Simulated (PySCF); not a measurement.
# Run report: CH₅GeO, geometry relaxation

System: CH₅GeO, multiplicity 2, SMILES [O][CH2][GeH3].
Method: PBE0-D3(BJ)/def2-SVP geometry optimisation, gas phase (PySCF 2.14.0).

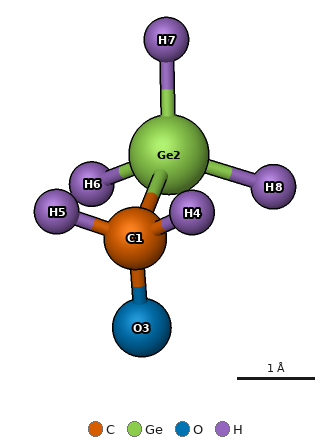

Figure 1. The starting structure (ball-and-stick view, seen at an oblique angle; atoms are numbered from 1 in the order of the input). Sticks mark near contacts. Bond lengths as drawn: C–Ge 2.10 Å, C–H 1.11 to 1.12 Å, C–O 1.29 Å and Ge–H 1.49 to 1.53 Å.

Input:
```
{"job": {"xc": "PBE0", "basis": "def2-SVP", "d3": "d3bj", "grid": 2, "kind": "geom", "shake": 0.01}, "charge": 0, "multiplicity": 2}
C      0.458278    -0.109024     1.041276
Ge    -0.334857     0.101815    -0.895407
O     -0.483689    -0.875900     1.487167
H      1.489227    -0.488918     0.890927
H      0.465129     0.941673     1.423065
H     -1.715198     0.661007    -0.750017
H      0.537722     1.010481    -1.759640
H     -0.370535    -1.269687    -1.465272
```

The first line tells a small driver script what to run in PySCF; the rest is the geometry in Å.

Launch command:
```bash
OMP_NUM_THREADS=1 python <driver script> task.json out
```

Log:
```
step   0  E = -2192.51645954  max force = 0.016860
step   1  E = -2192.51925703  max force = 0.005222
step   2  E = -2192.51973954  max force = 0.003001
step   3  E = -2192.51980595  max force = 0.002325
step   4  E = -2192.51983319  max force = 0.000774
step   5  E = -2192.51983826  max force = 0.000212
optimisation converged
```

Trajectory as extended XYZ (Å, eV, eV/Å), 6 frames, from step=0 to step=5:
```
8
Properties=species:S:1:pos:R:3:forces:R:3 step=0 energy=-59661.41174
C     0.4583   -0.1090    1.0413   -0.3767   0.8584  -0.5736
Ge   -0.3349    0.1018   -0.8954    0.6321   0.3116   0.6533
O    -0.4837   -0.8759    1.4872   -0.0362  -0.4950   0.2413
H     1.4892   -0.4889    0.8909    0.0690  -0.2742   0.0097
H     0.4651    0.9417    1.4231    0.0999  -0.0200  -0.0861
H    -1.7152    0.6610   -0.7500   -0.6011   0.2936   0.1284
H     0.5377    1.0105   -1.7596    0.2198   0.1925  -0.0314
H    -0.3705   -1.2697   -1.4653   -0.0069  -0.8670  -0.3417
8
Properties=species:S:1:pos:R:3:forces:R:3 step=1 energy=-59661.48786
C     0.3771   -0.0619    0.9973    0.1219  -0.2685   0.2679
Ge   -0.3363    0.0443   -0.8762   -0.0689   0.1289  -0.2573
O    -0.5190   -0.8617    1.5290    0.0255  -0.0009   0.1193
H     1.4149   -0.4679    0.8937   -0.1222   0.0862  -0.0287
H     0.3905    0.9923    1.3552    0.0040   0.0396  -0.0284
H    -1.7494    0.6542   -0.7765    0.1523  -0.0765  -0.0862
H     0.6437    0.9828   -1.6210   -0.1133  -0.0781  -0.0395
H    -0.3537   -1.3728   -1.4828    0.0007   0.1693   0.0529
8
Properties=species:S:1:pos:R:3:forces:R:3 step=2 energy=-59661.50099
C     0.3793   -0.0713    1.0172   -0.1385  -0.1543   0.0580
Ge   -0.3379    0.0535   -0.8843    0.0833   0.0692   0.0599
O    -0.5080   -0.8697    1.5666    0.0999   0.0795  -0.0171
H     1.4137   -0.4706    0.9021   -0.0135   0.0107  -0.0498
H     0.3955    0.9853    1.3708   -0.0131   0.0187  -0.0366
H    -1.7452    0.6539   -0.8120   -0.0160   0.0051  -0.0065
H     0.6256    0.9807   -1.6509   -0.0071  -0.0043  -0.0100
H    -0.3552   -1.3524   -1.4908    0.0050  -0.0247   0.0021
8
Properties=species:S:1:pos:R:3:forces:R:3 step=3 energy=-59661.50280
C     0.3761   -0.0755    1.0193   -0.1195  -0.0722   0.0274
Ge   -0.3356    0.0573   -0.8808    0.0344   0.0234   0.0112
O    -0.5052   -0.8725    1.5760    0.0781   0.0561  -0.0112
H     1.4092   -0.4718    0.8909    0.0167  -0.0039  -0.0177
H     0.3916    0.9840    1.3649    0.0003   0.0064  -0.0064
H    -1.7439    0.6561   -0.8159   -0.0188   0.0076   0.0000
H     0.6264    0.9817   -1.6509    0.0086   0.0054   0.0025
H    -0.3507   -1.3500   -1.4849    0.0003  -0.0228  -0.0058
8
Properties=species:S:1:pos:R:3:forces:R:3 step=4 energy=-59661.50354
C     0.3722   -0.0788    1.0203   -0.0398  -0.0006   0.0019
Ge   -0.3353    0.0593   -0.8798   -0.0031  -0.0095  -0.0154
O    -0.4996   -0.8742    1.5880    0.0161   0.0054   0.0026
H     1.4055   -0.4723    0.8814    0.0156  -0.0028  -0.0028
H     0.3883    0.9828    1.3608    0.0074   0.0036   0.0026
H    -1.7450    0.6587   -0.8212   -0.0002  -0.0004   0.0014
H     0.6301    0.9834   -1.6466    0.0065   0.0021   0.0112
H    -0.3484   -1.3496   -1.4843   -0.0026   0.0022  -0.0016
8
Properties=species:S:1:pos:R:3:forces:R:3 step=5 energy=-59661.50367
C     0.3705   -0.0794    1.0203   -0.0033   0.0109  -0.0041
Ge   -0.3359    0.0589   -0.8803   -0.0055  -0.0090  -0.0084
O    -0.4972   -0.8748    1.5927   -0.0024  -0.0060   0.0052
H     1.4044   -0.4717    0.8781    0.0040   0.0002   0.0006
H     0.3874    0.9829    1.3592    0.0040  -0.0004   0.0015
H    -1.7455    0.6591   -0.8234    0.0013  -0.0010   0.0001
H     0.6329    0.9838   -1.6414    0.0037   0.0012   0.0062
H    -0.3488   -1.3493   -1.4866   -0.0017   0.0040  -0.0011
```

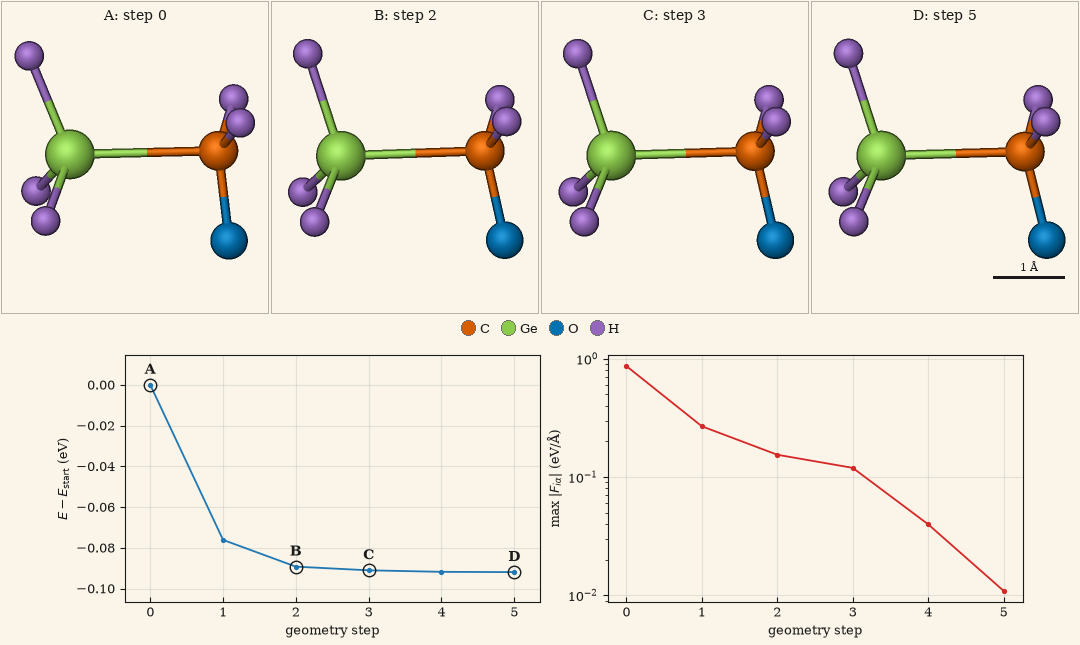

Figure 2. Frames of the relaxation (ball-and-stick view, seen on its broad side) above the curves, on which the letters mark them (steps are counted from 0).

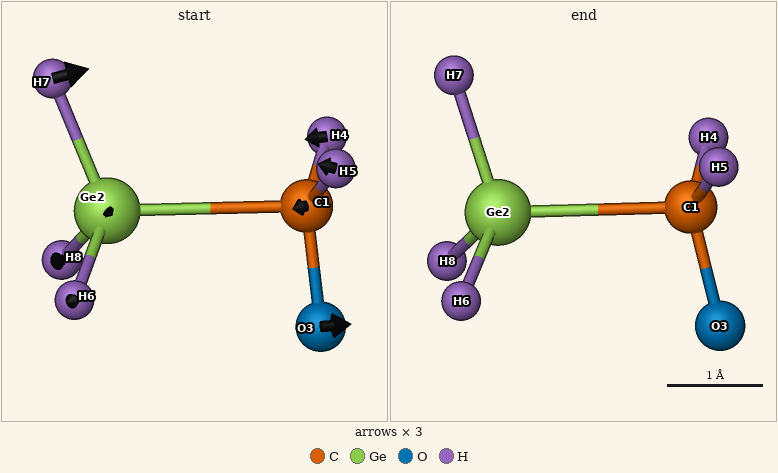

Figure 3. Before (left) and after (right) the relaxation, at one scale (ball-and-stick view, seen on its broad side). The black arrows give the displacements, magnified 3 times. The energy falls by 0.092 eV in 5 geometry steps. The largest force component goes from 0.87 to 0.011 eV/Å. H7 moves most after the best rigid fit: 0.13 Å. Largest moves by element: H 0.13 Å, O 0.11 Å, C 0.06 Å, Ge 0.03 Å. Among the contacts that change: C1–Ge2 2.103 → 2.032 Å, Ge2–H8 1.486 → 1.533 Å, Ge2–H6 1.496 → 1.533 Å, C1–O3 1.294 → 1.309 Å. Among the angles that change: Ge2–C1–O3 95.9° → 102.7°, C1–Ge2–H7 111.4° → 106.5°, O3–C1–H4 121.4° → 117.2°. (Atoms are counted from 1 in the order of the input.)

Results in brief:

| quantity | value |
| --- | --- |
| outcome | converged |
| total energy | −2192.519838 hartree |
| ⟨S²⟩ | 0.755 |
| dipole moment | 2.38 D |
| point group | Cs |
| hardware | 1 CPU thread, shared host |
| wall time | 49 s |
| peak memory | 0.45 GiB |

Hardware used: one thread of Arm Neoverse N1. The machine was shared with other jobs.
